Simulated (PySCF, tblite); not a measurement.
# C2H4Cl2O: deprotonation, part 3 of 4

tblite 0.8.0 and PySCF 2.14.0. Atoms count from 0. The steps go on from the part before.

### Step 21. Single point (C2H3Cl2O−, OC[C-](Cl)Cl): M06-2X/ma-def2-TZVP in methanol

Geometry: PBE0-D3(BJ)/def2-SVP.

Job settings and geometry (Å):

```
{"job": {"kind": "sp", "xc": "M06-2X", "basis": "ma-def2-TZVP", "grid": 3, "solvent": "methanol"}, "charge": -1, "multiplicity": 1}
O     -0.885394     1.327818     0.494707
C     -0.687333    -0.035878     0.212779
C      0.800314    -0.363419     0.116976
Cl     0.787665    -2.117395    -0.524656
Cl     1.281815     0.707032    -1.452388
H     -0.252079     1.759881    -0.100893
H     -1.268119    -0.344131    -0.692145
H     -1.079926    -0.626606     1.061833
```

Log:

```text
final grid: 109504 points
cycle   1  E = -1073.7152537006  dE = -1.594e-03  |g| = 3.272e-02  |ddm| = 5.200e-01
cycle   2  E = -1073.7152529800  dE =  7.206e-07  |g| = 3.726e-02  |ddm| = 1.209e-01
cycle   3  E = -1073.7156163212  dE = -3.633e-04  |g| = 4.507e-03  |ddm| = 3.574e-02
cycle   4  E = -1073.7156242534  dE = -7.932e-06  |g| = 1.795e-03  |ddm| = 1.630e-02
cycle   5  E = -1073.7156264686  dE = -2.215e-06  |g| = 6.823e-04  |ddm| = 1.159e-02
cycle   6  E = -1073.7156266463  dE = -1.777e-07  |g| = 2.642e-04  |ddm| = 1.704e-03
cycle   7  E = -1073.7156266828  dE = -3.651e-08  |g| = 9.410e-05  |ddm| = 7.913e-04
cycle   8  E = -1073.7156266901  dE = -7.306e-09  |g| = 3.014e-05  |ddm| = 4.348e-04
converged SCF energy = -1073.7156266901
```

It took 59 s on 1 thread of Intel Xeon at 2.50GHz, shared host; peak memory 0.69 GiB.

### Step 22. Single point (C₂H₃Cl₂O−, OC[C-](Cl)Cl): M06-2X/ma-def2-TZVP in acetone

Geometry: PBE0-D3(BJ)/def2-SVP.

The job, as its differences from that of step 21:

```diff
@@ -1,2 +1,2 @@
-{"job": {"kind": "sp", "xc": "M06-2X", "basis": "ma-def2-TZVP", "grid": 3, "solvent": "methanol"}, "charge": -1, "multiplicity": 1}
+{"job": {"kind": "sp", "xc": "M06-2X", "basis": "ma-def2-TZVP", "grid": 3, "solvent": "acetone"}, "charge": -1, "multiplicity": 1}
 O     -0.885394     1.327818     0.494707
```

Log:

```text
final grid: 109504 points
cycle   1  E = -1073.7135292031  dE = -1.502e-03  |g| = 3.207e-02  |ddm| = 5.084e-01
cycle   2  E = -1073.7135219825  dE =  7.221e-06  |g| = 3.666e-02  |ddm| = 1.150e-01
cycle   3  E = -1073.7138734664  dE = -3.515e-04  |g| = 4.383e-03  |ddm| = 3.520e-02
cycle   4  E = -1073.7138807101  dE = -7.244e-06  |g| = 1.706e-03  |ddm| = 1.533e-02
cycle   5  E = -1073.7138826955  dE = -1.985e-06  |g| = 6.562e-04  |ddm| = 1.090e-02
cycle   6  E = -1073.7138828591  dE = -1.636e-07  |g| = 2.530e-04  |ddm| = 1.643e-03
cycle   7  E = -1073.7138828926  dE = -3.347e-08  |g| = 9.021e-05  |ddm| = 7.515e-04
cycle   8  E = -1073.7138828993  dE = -6.715e-09  |g| = 2.922e-05  |ddm| = 4.125e-04
converged SCF energy = -1073.7138828993
```

It took 59 s on 1 thread of Intel Xeon at 2.50GHz, shared host; peak memory 0.69 GiB.

### Step 23. Deprotonation: M06-2X/ma-def2-TZVP

This step combines the energies above: geometries from PBE0-D3(BJ)/def2-SVP, zero-point and thermal terms from PBE0-D3(BJ)/def2-SVP.

Job settings and geometry (Å):

```
{"job": {"kind": "ac", "geom": {"xc": "PBE0", "basis": "def2-SVP", "d3": "d3bj", "grid": 1}, "hess": 1, "level": {"xc": "M06-2X", "basis": "ma-def2-TZVP", "grid": 3, "solvents": ["methanol", "acetone"]}}, "charge": 0, "multiplicity": 1}
O     -0.781333     1.294045     0.653013
C     -0.698859    -0.022281     0.220892
C      0.734818    -0.425901    -0.083724
Cl     0.812970    -2.132174    -0.547639
Cl     1.382767     0.628362    -1.376916
H     -0.445263     1.852769    -0.059869
H     -1.311144    -0.235590    -0.677259
H     -1.062070    -0.670668     1.033497
H      1.387887    -0.279150     0.785379
```

Output (the driver's rows laid out field by field):

```text
deprotonation site by site, M06-2X/ma-def2-TZVP // PBE0-D3(BJ)/def2-SVP

row 1
  formula                 C2H3Cl2O
  charge                  -1
  multiplicity            1
  smiles                  [O-]CC(Cl)Cl
  kept                    yes
  pieces                  1
  point_group             C1
  atom                    0
  element                 O
  electronic              1544.72
  enthalpy                1508.41
  free_energy             1475.95
  solution                methanol 1248.74, acetone 1253.37
  share_gas               1.0
  share_solution          methanol 1.0, acetone 1.0

row 2
  formula                 C2H3Cl2O
  charge                  -1
  multiplicity            1
  smiles                  OC[C-](Cl)Cl
  kept                    yes
  pieces                  1
  point_group             C1
  atom                    2
  element                 C
  electronic              1583.58
  enthalpy                1551.0
  free_energy             1517.71
  solution                methanol 1315.35, acetone 1319.27
  share_gas               4.83e-08
  share_solution          methanol 2.14e-12, acetone 2.85e-12
```

It took 26 min on 1 thread of Intel Xeon at 2.50GHz, shared host; peak memory 0.69 GiB.

Energy needed to remove a proton (kJ/mol, gas phase, 298 K for the thermal columns):

```
site       product  electronic  enthalpy  free energy
  O0  [O-]CC(Cl)Cl      1544.7    1508.4       1476.0
  C2  OC[C-](Cl)Cl      1583.6    1551.0       1517.7
```

Free energies in a continuum (kJ/mol, same sign; the bare proton is left unsolvated, so these are no solution acidities or basicities): acetone: O0 1253.4, C2 1319.3; methanol: O0 1248.7, C2 1315.3.

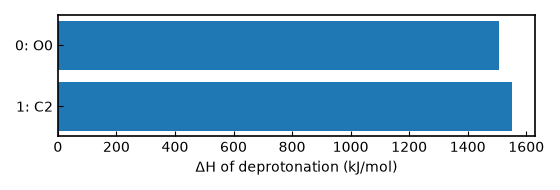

Energy needed to remove a proton, as enthalpies.

### Step 24. Single point (C2H4Cl2O): wB97X-D3(BJ)/6-311++G(2d,2p)

Geometry: PBE0-D3(BJ)/def2-SVP.

Job settings and geometry (Å):

```
{"job": {"kind": "sp", "xc": "wB97X", "basis": "6-311++G(2d,2p)", "d3": "d3bj", "grid": 2, "scf": {"conv": 1e-06}}, "charge": 0, "multiplicity": 1}
O     -0.781333     1.294045     0.653013
C     -0.698859    -0.022281     0.220892
C      0.734818    -0.425901    -0.083724
Cl     0.812970    -2.132174    -0.547639
Cl     1.382767     0.628362    -1.376916
H     -0.445263     1.852769    -0.059869
H     -1.311144    -0.235590    -0.677259
H     -1.062070    -0.670668     1.033497
H      1.387887    -0.279150     0.785379
```

Log:

```text
final grid: 78608 points
cycle   1  E = -1074.2486109066  dE =  6.901e-01  |g| = 7.718e-01  |ddm| = 2.406e+00
cycle   2  E = -1074.2289834205  dE =  1.963e-02  |g| = 8.897e-01  |ddm| = 1.469e+00
cycle   3  E = -1074.3807641196  dE = -1.518e-01  |g| = 3.785e-02  |ddm| = 6.712e-01
cycle   4  E = -1074.3812802502  dE = -5.161e-04  |g| = 1.495e-02  |ddm| = 1.026e-01
cycle   5  E = -1074.3813528483  dE = -7.260e-05  |g| = 7.363e-03  |ddm| = 4.643e-02
cycle   6  E = -1074.3813686242  dE = -1.578e-05  |g| = 2.008e-03  |ddm| = 1.686e-02
cycle   7  E = -1074.3813704446  dE = -1.820e-06  |g| = 6.899e-04  |ddm| = 6.872e-03
cycle   8  E = -1074.3813706425  dE = -1.979e-07  |g| = 1.786e-04  |ddm| = 2.748e-03
converged SCF energy = -1074.3813706425
```

Run time: 29 s. Hardware: 1 thread of Intel Xeon at 2.50GHz, shared host; peak memory 0.76 GiB.

### Step 25. Single point (C₂H₃Cl₂O−, [O-]CC(Cl)Cl): wB97X-D3(BJ)/6-311++G(2d,2p)

Geometry: PBE0-D3(BJ)/def2-SVP.

Job settings and geometry (Å):

```
{"job": {"kind": "sp", "xc": "wB97X", "basis": "6-311++G(2d,2p)", "d3": "d3bj", "grid": 2, "scf": {"conv": 1e-06}}, "charge": -1, "multiplicity": 1}
O     -0.759879     1.270560     0.706663
C     -0.736870     0.057407     0.262908
C      0.708327    -0.378572    -0.101315
Cl     0.883475    -2.156675    -0.519877
Cl     1.396810     0.593053    -1.450064
H     -1.341114    -0.206733    -0.678526
H     -1.030492    -0.799371     0.979810
H      1.369729    -0.198709     0.756740
```

Log:

```text
final grid: 73232 points
cycle   1  E = -1073.5543383019  dE =  5.474e-01  |g| = 1.041e+00  |ddm| = 2.364e+00
cycle   2  E = -1073.1491871462  dE =  4.052e-01  |g| = 1.780e+00  |ddm| = 1.756e+01
cycle   3  E = -1073.7819282764  dE = -6.327e-01  |g| = 1.364e-01  |ddm| = 1.541e+01
cycle   4  E = -1073.7855067868  dE = -3.579e-03  |g| = 7.867e-02  |ddm| = 6.232e-01
cycle   5  E = -1073.7869576903  dE = -1.451e-03  |g| = 1.541e-02  |ddm| = 3.900e-01
cycle   6  E = -1073.7870623930  dE = -1.047e-04  |g| = 5.642e-03  |ddm| = 5.786e-02
cycle   7  E = -1073.7870833812  dE = -2.099e-05  |g| = 1.829e-03  |ddm| = 3.902e-02
cycle   8  E = -1073.7870872820  dE = -3.901e-06  |g| = 7.425e-04  |ddm| = 1.740e-02
cycle   9  E = -1073.7870877649  dE = -4.829e-07  |g| = 2.445e-04  |ddm| = 8.336e-03
converged SCF energy = -1073.7870877649
```

Wall time 26 s (1 thread of Intel Xeon at 2.50GHz, shared host); peak memory 0.71 GiB.

### Step 26. Single point (C₂H₄Cl₂O): wB97X-D3(BJ)/6-311++G(2d,2p) in 1,4-dioxane

Geometry: PBE0-D3(BJ)/def2-SVP.

Job settings and geometry (Å):

```
{"job": {"kind": "sp", "xc": "wB97X", "basis": "6-311++G(2d,2p)", "d3": "d3bj", "grid": 2, "solvent": "1,4-dioxane", "scf": {"conv": 1e-06}}, "charge": 0, "multiplicity": 1}
O     -0.781333     1.294045     0.653013
C     -0.698859    -0.022281     0.220892
C      0.734818    -0.425901    -0.083724
Cl     0.812970    -2.132174    -0.547639
Cl     1.382767     0.628362    -1.376916
H     -0.445263     1.852769    -0.059869
H     -1.311144    -0.235590    -0.677259
H     -1.062070    -0.670668     1.033497
H      1.387887    -0.279150     0.785379
```

Log:

```text
final grid: 78608 points
cycle   1  E = -1074.2553809660  dE =  6.835e-01  |g| = 7.624e-01  |ddm| = 2.406e+00
cycle   2  E = -1074.2432929428  dE =  1.209e-02  |g| = 8.601e-01  |ddm| = 1.348e+00
cycle   3  E = -1074.3844287782  dE = -1.411e-01  |g| = 3.804e-02  |ddm| = 5.868e-01
cycle   4  E = -1074.3849373171  dE = -5.085e-04  |g| = 1.657e-02  |ddm| = 1.038e-01
cycle   5  E = -1074.3850150037  dE = -7.769e-05  |g| = 8.412e-03  |ddm| = 4.110e-02
cycle   6  E = -1074.3850351459  dE = -2.014e-05  |g| = 1.760e-03  |ddm| = 1.844e-02
cycle   7  E = -1074.3850368987  dE = -1.753e-06  |g| = 6.229e-04  |ddm| = 7.736e-03
cycle   8  E = -1074.3850370712  dE = -1.726e-07  |g| = 1.740e-04  |ddm| = 2.547e-03
converged SCF energy = -1074.3850370712
```

Run time: 29 s. Hardware: 1 thread of Intel Xeon at 2.50GHz, shared host; peak memory 0.76 GiB.

### Step 27. Single point (C₂H₃Cl₂O−, [O-]CC(Cl)Cl): wB97X-D3(BJ)/6-311++G(2d,2p) in 1,4-dioxane

Geometry: PBE0-D3(BJ)/def2-SVP.

Job settings and geometry (Å):

```
{"job": {"kind": "sp", "xc": "wB97X", "basis": "6-311++G(2d,2p)", "d3": "d3bj", "grid": 2, "solvent": "1,4-dioxane", "scf": {"conv": 1e-06}}, "charge": -1, "multiplicity": 1}
O     -0.759879     1.270560     0.706663
C     -0.736870     0.057407     0.262908
C      0.708327    -0.378572    -0.101315
Cl     0.883475    -2.156675    -0.519877
Cl     1.396810     0.593053    -1.450064
H     -1.341114    -0.206733    -0.678526
H     -1.030492    -0.799371     0.979810
H      1.369729    -0.198709     0.756740
```

Log:

```text
final grid: 73232 points
cycle   1  E = -1073.6142009289  dE =  4.877e-01  |g| = 1.028e+00  |ddm| = 2.366e+00
cycle   2  E = -1073.3734130712  dE =  2.408e-01  |g| = 1.549e+00  |ddm| = 8.617e+00
cycle   3  E = -1073.8356541144  dE = -4.622e-01  |g| = 9.530e-02  |ddm| = 7.124e+00
cycle   4  E = -1073.8373764505  dE = -1.722e-03  |g| = 5.747e-02  |ddm| = 2.364e-01
cycle   5  E = -1073.8381510130  dE = -7.746e-04  |g| = 1.179e-02  |ddm| = 1.786e-01
cycle   6  E = -1073.8382186778  dE = -6.766e-05  |g| = 4.109e-03  |ddm| = 3.992e-02
cycle   7  E = -1073.8382309970  dE = -1.232e-05  |g| = 1.327e-03  |ddm| = 2.062e-02
cycle   8  E = -1073.8382330270  dE = -2.030e-06  |g| = 4.419e-04  |ddm| = 1.127e-02
cycle   9  E = -1073.8382331962  dE = -1.692e-07  |g| = 1.641e-04  |ddm| = 4.281e-03
converged SCF energy = -1073.8382331962
```

Run time: 24 s. Hardware: 1 thread of Intel Xeon at 2.50GHz, shared host; peak memory 0.71 GiB.

### Step 28. Single point (C2H3Cl2O−, OC[C-](Cl)Cl): wB97X-D3(BJ)/6-311++G(2d,2p)

Geometry: PBE0-D3(BJ)/def2-SVP.

Job settings and geometry (Å):

```
{"job": {"kind": "sp", "xc": "wB97X", "basis": "6-311++G(2d,2p)", "d3": "d3bj", "grid": 2, "scf": {"conv": 1e-06}}, "charge": -1, "multiplicity": 1}
O     -0.885394     1.327818     0.494707
C     -0.687333    -0.035878     0.212779
C      0.800314    -0.363419     0.116976
Cl     0.787665    -2.117395    -0.524656
Cl     1.281815     0.707032    -1.452388
H     -0.252079     1.759881    -0.100893
H     -1.268119    -0.344131    -0.692145
H     -1.079926    -0.626606     1.061833
```

Log:

```text
final grid: 73232 points
cycle   1  E = -1073.6666711717  dE =  2.691e-01  |g| = 6.845e-01  |ddm| = 2.760e+00
cycle   2  E = -1073.6776407047  dE = -1.097e-02  |g| = 7.225e-01  |ddm| = 1.391e+00
cycle   3  E = -1073.7699031120  dE = -9.226e-02  |g| = 6.226e-02  |ddm| = 6.773e-01
cycle   4  E = -1073.7711455009  dE = -1.242e-03  |g| = 2.495e-02  |ddm| = 1.920e-01
cycle   5  E = -1073.7714309449  dE = -2.854e-04  |g| = 8.793e-03  |ddm| = 9.786e-02
cycle   6  E = -1073.7715203452  dE = -8.940e-05  |g| = 3.367e-03  |ddm| = 1.032e-01
cycle   7  E = -1073.7715382129  dE = -1.787e-05  |g| = 1.692e-03  |ddm| = 6.200e-02
cycle   8  E = -1073.7715420371  dE = -3.824e-06  |g| = 4.921e-04  |ddm| = 3.500e-02
cycle   9  E = -1073.7715423659  dE = -3.287e-07  |g| = 1.820e-04  |ddm| = 9.606e-03
converged SCF energy = -1073.7715423659
```

Run time: 26 s. Hardware: 1 thread of Intel Xeon at 2.50GHz, shared host; peak memory 0.71 GiB.

### Step 29. Single point (C₂H₃Cl₂O−, OC[C-](Cl)Cl): wB97X-D3(BJ)/6-311++G(2d,2p) in 1,4-dioxane

Geometry: PBE0-D3(BJ)/def2-SVP.

The job, as its differences from that of step 28:

```diff
@@ -1,2 +1,2 @@
-{"job": {"kind": "sp", "xc": "wB97X", "basis": "6-311++G(2d,2p)", "d3": "d3bj", "grid": 2, "scf": {"conv": 1e-06}}, "charge": -1, "multiplicity": 1}
+{"job": {"kind": "sp", "xc": "wB97X", "basis": "6-311++G(2d,2p)", "d3": "d3bj", "grid": 2, "solvent": "1,4-dioxane", "scf": {"conv": 1e-06}}, "charge": -1, "multiplicity": 1}
 O     -0.885394     1.327818     0.494707
```

Log:

```text
final grid: 73232 points
cycle   1  E = -1073.7145461529  dE =  2.214e-01  |g| = 6.828e-01  |ddm| = 2.765e+00
cycle   2  E = -1073.7263654136  dE = -1.182e-02  |g| = 7.154e-01  |ddm| = 1.348e+00
cycle   3  E = -1073.8167613984  dE = -9.040e-02  |g| = 5.936e-02  |ddm| = 6.541e-01
cycle   4  E = -1073.8179665412  dE = -1.205e-03  |g| = 2.398e-02  |ddm| = 1.597e-01
cycle   5  E = -1073.8182518675  dE = -2.853e-04  |g| = 9.377e-03  |ddm| = 7.976e-02
cycle   6  E = -1073.8183506222  dE = -9.875e-05  |g| = 3.870e-03  |ddm| = 7.006e-02
cycle   7  E = -1073.8183709492  dE = -2.033e-05  |g| = 2.257e-03  |ddm| = 4.212e-02
cycle   8  E = -1073.8183762054  dE = -5.256e-06  |g| = 7.040e-04  |ddm| = 2.462e-02
cycle   9  E = -1073.8183767509  dE = -5.456e-07  |g| = 2.484e-04  |ddm| = 8.704e-03
converged SCF energy = -1073.8183767509
```

Wall time 27 s (1 thread of Intel Xeon at 2.50GHz, shared host); peak memory 0.71 GiB.

### Step 30. Deprotonation: wB97X-D3(BJ)/6-311++G(2d,2p)

This step combines the energies above: geometries from PBE0-D3(BJ)/def2-SVP, zero-point and thermal terms from PBE0-D3(BJ)/def2-SVP.

Job settings and geometry (Å):

```
{"job": {"kind": "ac", "geom": {"xc": "PBE0", "basis": "def2-SVP", "d3": "d3bj", "grid": 1}, "hess": 1, "level": {"xc": "wB97X", "basis": "6-311++G(2d,2p)", "d3": "d3bj", "scf": {"conv": 1e-06}, "solvents": ["1,4-dioxane"]}}, "charge": 0, "multiplicity": 1}
O     -0.781333     1.294045     0.653013
C     -0.698859    -0.022281     0.220892
C      0.734818    -0.425901    -0.083724
Cl     0.812970    -2.132174    -0.547639
Cl     1.382767     0.628362    -1.376916
H     -0.445263     1.852769    -0.059869
H     -1.311144    -0.235590    -0.677259
H     -1.062070    -0.670668     1.033497
H      1.387887    -0.279150     0.785379
```

Output (the driver's rows laid out field by field):

```text
deprotonation site by site, wB97X-D3(BJ)/6-311++G(2d,2p) // PBE0-D3(BJ)/def2-SVP

row 1
  formula                 C2H3Cl2O
  charge                  -1
  multiplicity            1
  smiles                  [O-]CC(Cl)Cl
  kept                    yes
  pieces                  1
  point_group             C1
  atom                    0
  element                 O
  electronic              1560.29
  enthalpy                1523.97
  free_energy             1491.52
  solution                1,4-dioxane 1366.86
  share_gas               1.0
  share_solution          1,4-dioxane 1.0

row 2
  formula                 C2H3Cl2O
  charge                  -1
  multiplicity            1
  smiles                  OC[C-](Cl)Cl
  kept                    yes
  pieces                  1
  point_group             C1
  atom                    2
  element                 C
  electronic              1601.1
  enthalpy                1568.52
  free_energy             1535.24
  solution                1,4-dioxane 1421.9
  share_gas               2.191e-08
  share_solution          1,4-dioxane 2.277e-10
```

It took 2.7 min on 1 thread of Intel Xeon at 2.50GHz, shared host; peak memory 0.71 GiB.

Energy needed to remove a proton (kJ/mol, gas phase, 298 K for the thermal columns):

```
site       product  electronic  enthalpy  free energy
  O0  [O-]CC(Cl)Cl      1560.3    1524.0       1491.5
  C2  OC[C-](Cl)Cl      1601.1    1568.5       1535.2
```

Free energies in a continuum (kJ/mol, same sign; the bare proton is left unsolvated, so these are no solution acidities or basicities): 1,4-dioxane: O0 1366.9, C2 1421.9.

### Step 31. Single point (C₂H₄Cl₂O): wB97X-D3(BJ)/def2-SVP

Geometry: PBE0-D3(BJ)/def2-SVP.

Job settings and geometry (Å):

```
{"job": {"kind": "sp", "xc": "wB97X", "basis": "def2-SVP", "d3": "d3bj", "grid": 2}, "charge": 0, "multiplicity": 1}
O     -0.781333     1.294045     0.653013
C     -0.698859    -0.022281     0.220892
C      0.734818    -0.425901    -0.083724
Cl     0.812970    -2.132174    -0.547639
Cl     1.382767     0.628362    -1.376916
H     -0.445263     1.852769    -0.059869
H     -1.311144    -0.235590    -0.677259
H     -1.062070    -0.670668     1.033497
H      1.387887    -0.279150     0.785379
```

Log:

```text
coarse grid: 8992 points
cycle   1  E = -1073.6419215048  dE =  6.846e-01  |g| = 7.643e-01  |ddm| = 2.936e+00
cycle   2  E = -1073.6346234396  dE =  7.298e-03  |g| = 8.330e-01  |ddm| = 1.330e+00
cycle   3  E = -1073.7782222752  dE = -1.436e-01  |g| = 3.296e-02  |ddm| = 6.983e-01
cycle   4  E = -1073.7786426120  dE = -4.203e-04  |g| = 1.030e-02  |ddm| = 6.158e-02
cycle   5  E = -1073.7786902303  dE = -4.762e-05  |g| = 2.899e-03  |ddm| = 2.633e-02
cycle   6  E = -1073.7786945822  dE = -4.352e-06  |g| = 1.087e-03  |ddm| = 7.876e-03
final grid: 78608 points
cycle   7  E = -1073.8972248372  dE = -1.887e-05  |g| = 4.595e-03  |ddm| = 1.607e-02
cycle   8  E = -1073.8972257646  dE = -9.274e-07  |g| = 4.297e-03  |ddm| = 7.434e-03
cycle   9  E = -1073.8972289916  dE = -3.227e-06  |g| = 3.223e-04  |ddm| = 3.280e-03
cycle  10  E = -1073.8972290179  dE = -2.625e-08  |g| = 1.006e-04  |ddm| = 4.697e-04
cycle  11  E = -1073.8972290214  dE = -3.508e-09  |g| = 4.274e-05  |ddm| = 2.058e-04
converged SCF energy = -1073.8972290214
```

It took 9.6 s on 1 thread of Intel Xeon at 2.50GHz, shared host.

### Step 32. Single point (C2H3Cl2O−, [O-]CC(Cl)Cl): wB97X-D3(BJ)/def2-SVP

Geometry: PBE0-D3(BJ)/def2-SVP.

Job settings and geometry (Å):

```
{"job": {"kind": "sp", "xc": "wB97X", "basis": "def2-SVP", "d3": "d3bj", "grid": 2}, "charge": -1, "multiplicity": 1}
O     -0.759879     1.270560     0.706663
C     -0.736870     0.057407     0.262908
C      0.708327    -0.378572    -0.101315
Cl     0.883475    -2.156675    -0.519877
Cl     1.396810     0.593053    -1.450064
H     -1.341114    -0.206733    -0.678526
H     -1.030492    -0.799371     0.979810
H      1.369729    -0.198709     0.756740
```

Log:

```text
coarse grid: 8368 points
cycle   1  E = -1072.9319127388  dE =  5.558e-01  |g| = 1.029e+00  |ddm| = 2.857e+00
cycle   2  E = -1072.6200245088  dE =  3.119e-01  |g| = 1.624e+00  |ddm| = 3.744e+00
cycle   3  E = -1073.1609916232  dE = -5.410e-01  |g| = 1.073e-01  |ddm| = 2.616e+00
cycle   4  E = -1073.1636414354  dE = -2.650e-03  |g| = 4.844e-02  |ddm| = 2.614e-01
cycle   5  E = -1073.1642940581  dE = -6.526e-04  |g| = 1.510e-02  |ddm| = 8.434e-02
cycle   6  E = -1073.1643830786  dE = -8.902e-05  |g| = 3.851e-03  |ddm| = 3.469e-02
cycle   7  E = -1073.1643991783  dE = -1.610e-05  |g| = 1.384e-03  |ddm| = 2.077e-02
cycle   8  E = -1073.1644015854  dE = -2.407e-06  |g| = 5.399e-04  |ddm| = 9.541e-03
final grid: 73232 points
cycle   9  E = -1073.2832038703  dE = -1.441e-05  |g| = 5.024e-03  |ddm| = 1.554e-02
cycle  10  E = -1073.2832031485  dE =  7.219e-07  |g| = 5.616e-03  |ddm| = 1.276e-02
cycle  11  E = -1073.2832088971  dE = -5.749e-06  |g| = 4.297e-04  |ddm| = 6.927e-03
cycle  12  E = -1073.2832089434  dE = -4.635e-08  |g| = 1.337e-04  |ddm| = 7.063e-04
cycle  13  E = -1073.2832089520  dE = -8.596e-09  |g| = 7.065e-05  |ddm| = 4.001e-04
converged SCF energy = -1073.2832089520
```

It took 10 s on 1 thread of Intel Xeon at 2.50GHz, shared host.

### Step 33. Single point (C2H4Cl2O): wB97X-D3(BJ)/def2-SVP in toluene

Geometry: PBE0-D3(BJ)/def2-SVP.

Job settings and geometry (Å):

```
{"job": {"kind": "sp", "xc": "wB97X", "basis": "def2-SVP", "d3": "d3bj", "grid": 2, "solvent": "toluene"}, "charge": 0, "multiplicity": 1}
O     -0.781333     1.294045     0.653013
C     -0.698859    -0.022281     0.220892
C      0.734818    -0.425901    -0.083724
Cl     0.812970    -2.132174    -0.547639
Cl     1.382767     0.628362    -1.376916
H     -0.445263     1.852769    -0.059869
H     -1.311144    -0.235590    -0.677259
H     -1.062070    -0.670668     1.033497
H      1.387887    -0.279150     0.785379
```

Log:

```text
final grid: 78608 points
cycle   1  E = -1073.9007320081  dE = -1.188e-04  |g| = 7.797e-03  |ddm| = 4.688e-02
cycle   2  E = -1073.9007388795  dE = -6.871e-06  |g| = 6.583e-03  |ddm| = 1.300e-02
cycle   3  E = -1073.9007478083  dE = -8.929e-06  |g| = 9.820e-04  |ddm| = 5.820e-03
cycle   4  E = -1073.9007481664  dE = -3.581e-07  |g| = 2.274e-04  |ddm| = 2.102e-03
cycle   5  E = -1073.9007481985  dE = -3.218e-08  |g| = 4.996e-05  |ddm| = 8.708e-04
cycle   6  E = -1073.9007481995  dE = -9.704e-10  |g| = 2.428e-05  |ddm| = 1.217e-04
converged SCF energy = -1073.9007481995
```

It took 8.7 s on 1 thread of Intel Xeon at 2.50GHz, shared host.

[end of part 3 of 4]
